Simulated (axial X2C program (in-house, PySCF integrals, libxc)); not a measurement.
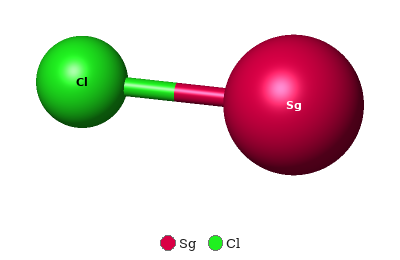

Figure 1. The molecule at the reference distance of 2.291 Å.

Relativistic diatomic calculation for SgCl

System: SgCl, single determinant with Ω = 1/2.
Method: HF, two-component X2C with atomic mean-field Coulomb and Gaunt terms, Sg dyall-cv3z, Cl dyall-av3z (cores contracted) (axial X2C program (in-house, PySCF integrals, libxc)).

## Output
```
two-component X2C + atomic mean field  HF
basis functions 284  fitting functions 1249  grid points 5081
iter        total energy     max residual
   1     -41115.069208751     2.47e+00
   2     -41115.128903713     1.52e-02
   3     -41115.132145409     2.52e-03
   4     -41115.133403269     2.10e-03
   5     -41115.134150887     1.66e-03
   6     -41115.135162413     1.25e-03
   7     -41115.135753768     7.54e-04
   8     -41115.136216088     4.81e-04
   9     -41115.136274710     3.47e-04
  10     -41115.136301206     2.97e-04
  11     -41115.136318988     2.86e-04
  12     -41115.136325860     1.99e-04
  13     -41115.136329174     1.09e-04
  14     -41115.136330330     3.70e-05
  15     -41115.136330507     2.62e-05
  16     -41115.136330549     1.79e-05
  17     -41115.136330570     1.06e-05
  18     -41115.136330581     4.25e-06
  19     -41115.136330583     1.30e-06
  20     -41115.136330583     6.33e-07
converged
one-electron -56266.83116900  Coulomb 15444.80460512  exact exchange -658.29082147  xc functional 0.00000000  nuclear repulsion 416.22755743  atomic mean-field constant -51.04650267
correlated 13  virtual 341  natural virtual 90  E(MP2) -0.299120087  MP2 remainder -0.019460374
iter   CCSD correlation   residual
   1     -0.295750741   1.34e-01
   2     -0.304679808   6.86e-02
   3     -0.308384890   4.13e-02
   4     -0.309145197   2.13e-02
   5     -0.309506953   9.11e-03
   6     -0.309623994   4.65e-03
   7     -0.309658282   2.34e-03
   8     -0.309679940   1.16e-03
   9     -0.309672648   5.81e-04
  10     -0.309678989   3.15e-04
  11     -0.309678369   1.71e-04
  12     -0.309680068   9.76e-05
  13     -0.309679680   5.37e-05
  14     -0.309679786   2.97e-05
  15     -0.309679957   1.64e-05
  16     -0.309680076   9.02e-06
  17     -0.309680163   4.80e-06
  18     -0.309680205   2.55e-06
  19     -0.309680207   1.31e-06
(T) -0.01461921679139286  T1 0.0542  D1 0.1764  max T2 0.058
```

## The points of the curve

```csv
R (Å),E (hartree),"dipole (D; origin at the first atom, positive when the second is positive)",highest filled (eV),lowest empty (eV)
2.154,−41115.123919,−0.61,−7.38,0.71
2.222,−41115.132292,−1.02,−7.51,0.66
2.291,−41115.136331,−1.44,−7.66,0.60
2.371,−41115.136976,−1.95,−7.83,0.52
2.451,−41115.134453,−2.47,−8.00,0.41
```

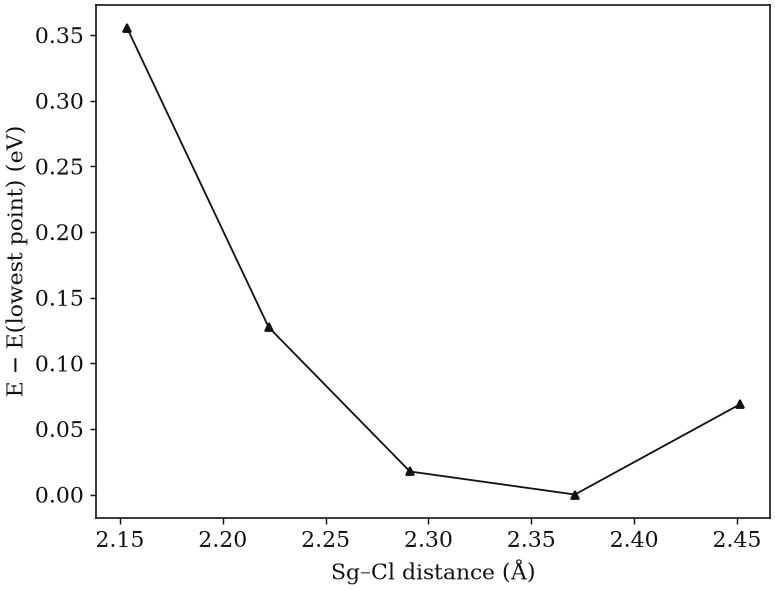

Figure 2. Energy at 5 bond lengths, for one set of occupations held fixed; the line joins the points. A polynomial of degree 3 through 5 points gives rₑ = 2.344 Å, ωₑ = 362.4 cm⁻¹ and Bₑ = 0.09913 cm⁻¹. The minimum lies 3.00 eV below Sg + Cl, each computed as one determinant at the same level.

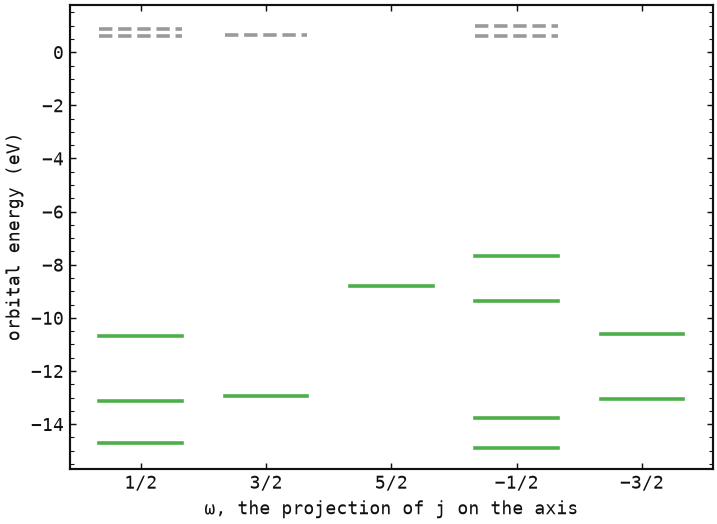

Figure 3. Orbital energies near the frontier at 2.29 Å, filled (solid) and empty (dashed). The highest filled spinor (−1/2; 52 % Sg s, 22 % Sg p) lies at −7.66 eV, the lowest empty one (1/2; 66 % Sg p, 19 % Sg d) at 0.60 eV.

## The input
```
{"zs": [106, 17], "q": 0, "bas": ["dyall-cv3z", "dyall-av3z"], "levels": ["PBE0", "HF", "TPSS"], "cc": true, "r0": 2.42, "thr": -1.0, "nmax": 90, "npts": 10, "nst": 2, "ntry": 6}
```

The line is the task of a batch: nuclear charges, charge, bases, the levels to run, a first guess of the distance and further settings. This report covers HF with spin-orbit coupling. The log is that of the reference distance 2.291 Å.

The run was one of a batch that the task file lists, launched with:
```bash
python <driver script> task.json out
```

## Results in brief

| quantity | value |
| --- | --- |
| outcome | converged |
| bond length rₑ | 2.344 Å |
| ωₑ | 362.4 cm⁻¹ |
| energy at the minimum | −41115.13717 hartree |
| depth below the fragments | 3.00 eV |
| hardware | 1 thread of AMD EPYC (Zen 4), 64 GiB of memory available, shared host |
| wall time | 9.3 s |

## Remarks

Hartree–Fock lacks correlation, so it usually binds too weakly. Caveats: 5 of the 10 points asked for were kept.
